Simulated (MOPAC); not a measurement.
# One shape, several levels: C4H7Cu (SMILES C=[CH][Cu]1<-[CH2]=[CH2]->1)

We compute a comparison of 3 runs (PM6, PM6-D3H4, PM7) of C4H7Cu. 

The results are computed with MOPAC 23.2.5.

20 further runs of the same task are left out: 7 that didn't finish, 13 set aside as unsound or not needed.

### Step 1. The structure to begin with

The species is C4H7Cu (12 atoms), meant as a singlet with charge 0. SMILES: `C=[CH][Cu]1<-[CH2]=[CH2]->1`. Geometry: a GFN2-xTB relaxation, a rough one for these elements and not checked as a minimum. This is one conformer, not always the lowest.

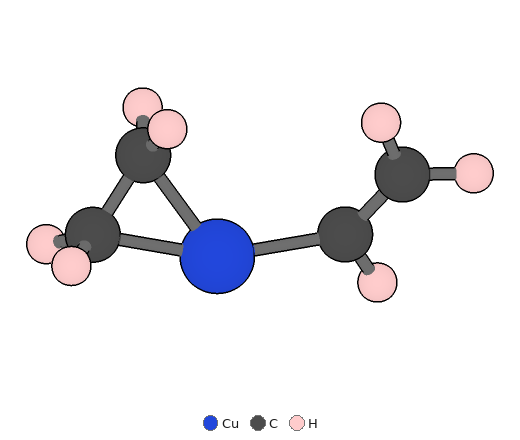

The structure, seen from a chosen angle (copper blue, carbon dark grey, hydrogen pink).

### Step 2. Energy and forces at PM6 (run 1)

calc.mop

```
PM6 1SCF BONDS GRADIENTS DISP AUX(PRECISION=6) THREADS=1
Cu(C2H4)(vinyl), PM6

Cu     0.632260 1    -0.677260 1     0.163660 1
C      0.533150 1    -0.610890 1     2.083630 1
C     -0.449860 1     0.189820 1     1.495910 1
H      0.232220 1    -1.549100 1     2.550470 1
H      1.388910 1    -0.124810 1     2.553020 1
H     -0.318980 1     1.253910 1     1.401520 1
H     -1.464720 1    -0.155320 1     1.396520 1
C      0.226950 1    -0.328850 1    -1.713580 1
C     -0.282150 1     0.733030 1    -2.330750 1
H      0.516990 1    -1.135250 1    -2.406990 1
H     -0.618980 1     1.605180 1    -1.787010 1
H     -0.395790 1     0.799540 1    -3.406420 1
```

On the command line:

```console
$ mopac calc.mop
```

calc.out:

```text
MOPAC v23.2.5
PM6 CALCULATION RESULTS
[...]
           Empirical Formula: C4 H7 Cu  =    12 atoms
      MOLECULAR POINT GROUP   :   C1
[...]
     SCF FIELD WAS ACHIEVED
[...]
                              SUM =        121.34327 KCAL/MOL = FINAL HEAT OF FORMATION
          TOTAL ENERGY            =      -1239.82526 EV
          ELECTRONIC ENERGY       =      -3885.48483 EV
          CORE-CORE REPULSION     =       2645.65956 EV
          COSMO AREA              =        128.92 SQUARE ANGSTROMS
          COSMO VOLUME            =        112.54 CUBIC ANGSTROMS
          GRADIENT NORM           =        118.45469          =       34.19493 PER ATOM
          IONIZATION POTENTIAL    =          7.945580 EV
          HOMO LUMO ENERGIES (EV) =         -7.946  0.465
          NO. OF FILLED LEVELS    =         17
          MOLECULAR WEIGHT        =        118.6453         POINT GROUP:  C1
[...]
                             CARTESIAN COORDINATES
   1   Cu        0.632260000    -0.677260000     0.163660000
   2    C        0.533150000    -0.610890000     2.083630000
   3    C       -0.449860000     0.189820000     1.495910000
   4    H        0.232220000    -1.549100000     2.550470000
   5    H        1.388910000    -0.124810000     2.553020000
   6    H       -0.318980000     1.253910000     1.401520000
   7    H       -1.464720000    -0.155320000     1.396520000
   8    C        0.226950000    -0.328850000    -1.713580000
   9    C       -0.282150000     0.733030000    -2.330750000
  10    H        0.516990000    -1.135250000    -2.406990000
  11    H       -0.618980000     1.605180000    -1.787010000
  12    H       -0.395790000     0.799540000    -3.406420000
[...]
              NET ATOMIC CHARGES AND DIPOLE CONTRIBUTIONS
  ATOM NO.   TYPE          CHARGE      No. of ELECS.   s-Pop       p-Pop       d-Pop
    1         Cu           0.635809       10.3642     0.73884     0.00112     9.62424
    2          C          -0.532778        4.5328     1.12780     3.40498
    3          C          -0.136603        4.1366     1.11344     3.02316
    4          H           0.157493        0.8425     0.84251
    5          H           0.157904        0.8421     0.84210
    6          H           0.134416        0.8656     0.86558
    7          H           0.133811        0.8662     0.86619
    8          C          -0.498690        4.4987     1.23804     3.26065
    9          C          -0.366423        4.3664     1.11242     3.25400
   10          H           0.087989        0.9120     0.91201
   11          H           0.111857        0.8881     0.88814
   12          H           0.115214        0.8848     0.88479
 DIPOLE           X         Y         Z       TOTAL
 POINT-CHG.     0.563    -0.864     4.199     4.323
 HYBRID        -0.170     0.150    -0.936     0.963
 SUM            0.393    -0.714     3.262     3.362
[...]
 * JOB ENDED NORMALLY *
[...]
```

Wall time 0.04 s (1 thread of Arm Neoverse N1, shared host).

### Step 3. Energy and forces at PM6-D3H4 (run 2)

input.mop

```
PM6-D3H4 1SCF BONDS GRADIENTS DISP THREADS=1 AUX(PRECISION=6)
C4H7Cu charge 0

Cu     0.632260 1    -0.677260 1     0.163660 1
C      0.533150 1    -0.610890 1     2.083630 1
C     -0.449860 1     0.189820 1     1.495910 1
H      0.232220 1    -1.549100 1     2.550470 1
H      1.388910 1    -0.124810 1     2.553020 1
H     -0.318980 1     1.253910 1     1.401520 1
H     -1.464720 1    -0.155320 1     1.396520 1
C      0.226950 1    -0.328850 1    -1.713580 1
C     -0.282150 1     0.733030 1    -2.330750 1
H      0.516990 1    -1.135250 1    -2.406990 1
H     -0.618980 1     1.605180 1    -1.787010 1
H     -0.395790 1     0.799540 1    -3.406420 1
```

On the command line:

```console
$ mopac input.mop
```

input.out, cut to the lines that bear on the results:

```text
MOPAC v23.2.5
PM6-D3H4 CALCULATION RESULTS
[...]
           Empirical Formula: C4 H7 Cu  =    12 atoms
      MOLECULAR POINT GROUP   :   C1
[...]
     SCF FIELD WAS ACHIEVED
[...]
                              SUM =        125.26680 KCAL/MOL = FINAL HEAT OF FORMATION
          TOTAL ENERGY            =      -1239.82526 EV
          ELECTRONIC ENERGY       =      -3885.48483 EV
          CORE-CORE REPULSION     =       2645.65956 EV
          COSMO AREA              =        128.92 SQUARE ANGSTROMS
          COSMO VOLUME            =        112.54 CUBIC ANGSTROMS
          GRADIENT NORM           =        120.17306          =       34.69097 PER ATOM
          IONIZATION POTENTIAL    =          7.945580 EV
          HOMO LUMO ENERGIES (EV) =         -7.946  0.465
          NO. OF FILLED LEVELS    =         17
          MOLECULAR WEIGHT        =        118.6453         POINT GROUP:  C1
[...]
                             CARTESIAN COORDINATES
   1   Cu        0.632260000    -0.677260000     0.163660000
   2    C        0.533150000    -0.610890000     2.083630000
[...]
              NET ATOMIC CHARGES AND DIPOLE CONTRIBUTIONS
  ATOM NO.   TYPE          CHARGE      No. of ELECS.   s-Pop       p-Pop       d-Pop
    1         Cu           0.635809       10.3642     0.73884     0.00112     9.62424
    2          C          -0.532778        4.5328     1.12780     3.40498
    3          C          -0.136603        4.1366     1.11344     3.02316
    4          H           0.157493        0.8425     0.84251
    5          H           0.157904        0.8421     0.84210
    6          H           0.134416        0.8656     0.86558
    7          H           0.133811        0.8662     0.86619
    8          C          -0.498690        4.4987     1.23804     3.26065
    9          C          -0.366423        4.3664     1.11242     3.25400
   10          H           0.087989        0.9120     0.91201
   11          H           0.111857        0.8881     0.88814
   12          H           0.115214        0.8848     0.88479
 DIPOLE           X         Y         Z       TOTAL
 POINT-CHG.     0.563    -0.864     4.199     4.323
 HYBRID        -0.170     0.150    -0.936     0.963
 SUM            0.393    -0.714     3.262     3.362
[...]
 * JOB ENDED NORMALLY *
[...]
```

Wall time 0.04 s (1 thread of Arm Neoverse N1, shared host).

### Step 4. Energy and forces at PM7 (run 3)

job.mop

```
PM7 1SCF DISP GRADIENTS BONDS AUX(PRECISION=9) THREADS=1
Cu(C2H4)(vinyl), PM7

Cu 0.632260 1 -0.677260 1 0.163660 1
C 0.533150 1 -0.610890 1 2.083630 1
C -0.449860 1 0.189820 1 1.495910 1
H 0.232220 1 -1.549100 1 2.550470 1
H 1.388910 1 -0.124810 1 2.553020 1
H -0.318980 1 1.253910 1 1.401520 1
H -1.464720 1 -0.155320 1 1.396520 1
C 0.226950 1 -0.328850 1 -1.713580 1
C -0.282150 1 0.733030 1 -2.330750 1
H 0.516990 1 -1.135250 1 -2.406990 1
H -0.618980 1 1.605180 1 -1.787010 1
H -0.395790 1 0.799540 1 -3.406420 1
```

On the command line:

```console
$ mopac job.mop
```

job.out, cut to the lines that bear on the results:

```text
MOPAC v23.2.5
PM7 CALCULATION RESULTS
[...]
           Empirical Formula: C4 H7 Cu  =    12 atoms
      MOLECULAR POINT GROUP   :   C1
[...]
     SCF FIELD WAS ACHIEVED
[...]
                              SUM =        108.75058 KCAL/MOL = FINAL HEAT OF FORMATION
          TOTAL ENERGY            =      -1257.63473 EV
          ELECTRONIC ENERGY       =      -3924.67089 EV
          CORE-CORE REPULSION     =       2667.03616 EV
          COSMO AREA              =        128.92 SQUARE ANGSTROMS
          COSMO VOLUME            =        112.54 CUBIC ANGSTROMS
          GRADIENT NORM           =        317.46775          =       91.64505 PER ATOM
          IONIZATION POTENTIAL    =          8.601524 EV
          HOMO LUMO ENERGIES (EV) =         -8.602 -1.504
          NO. OF FILLED LEVELS    =         17
          MOLECULAR WEIGHT        =        118.6453         POINT GROUP:  C1
[...]
                             CARTESIAN COORDINATES
   1   Cu        0.632260000    -0.677260000     0.163660000
   2    C        0.533150000    -0.610890000     2.083630000
[...]
              NET ATOMIC CHARGES AND DIPOLE CONTRIBUTIONS
  ATOM NO.   TYPE          CHARGE      No. of ELECS.   s-Pop       p-Pop       d-Pop
    1         Cu           0.462445       10.5376     0.48630     0.12761     9.92365
    2          C          -0.293758        4.2938     1.09691     3.19684
    3          C          -0.123222        4.1232     1.10115     3.02207
    4          H           0.145714        0.8543     0.85429
    5          H           0.146603        0.8534     0.85340
    6          H           0.146138        0.8539     0.85386
    7          H           0.144633        0.8554     0.85537
    8          C          -0.473093        4.4731     1.21313     3.25997
    9          C          -0.425066        4.4251     1.08784     3.33722
   10          H           0.062885        0.9371     0.93711
   11          H           0.102390        0.8976     0.89761
   12          H           0.104330        0.8957     0.89567
 DIPOLE           X         Y         Z       TOTAL
 POINT-CHG.     0.531    -1.057     7.415     7.508
 HYBRID        -0.009     0.040    -1.161     1.161
 SUM            0.523    -1.017     6.254     6.358
[...]
 * JOB ENDED NORMALLY *
[...]
```

Run time: 0.04 s. Hardware: 1 thread of Arm Neoverse N1, shared host.

### Step 5. All runs side by side

| run | level | heat of formation (kcal/mol) | dipole moment (D) | HOMO energy (eV) | LUMO energy (eV) | wall time |
| --- | --- | --- | --- | --- | --- | --- |
| 1 | PM6 | 121.34 | 3.36 | -7.95 | 0.47 | 0.04 s |
| 2 | PM6-D3H4 | 125.27 | 3.36 | -7.95 | 0.47 | 0.04 s |
| 3 | PM7 | 108.75 | 6.36 | -8.60 | -1.50 | 0.04 s |

### Step 6. Summary of results

| quantity | value |
| --- | --- |
| run 3: total energy | -46.21722 Eh |
| run 3: dipole moment | 6.36 D |
| run 3: HOMO energy | -8.60 eV |
| run 3: LUMO energy | -1.50 eV |
| run 3: HOMO–LUMO gap | 7.10 eV |
| run 3: dispersion energy | -2.48 kJ/mol |
| run 3: heat of formation at this unrelaxed shape | 108.8 kcal/mol |
| run 3: largest force on an atom | 10.665 eV/Å |

In words: The dipole moment (its size) runs from 3.36 D (PM6) to 6.36 D (PM7). The HOMO–LUMO gap runs from 7.10 eV (PM7) to 8.41 eV (PM6). Force-field and semi-empirical energies have zeros of their own, so their totals don't compare. All runs together took 0.12 s, the longest 0.04 s.
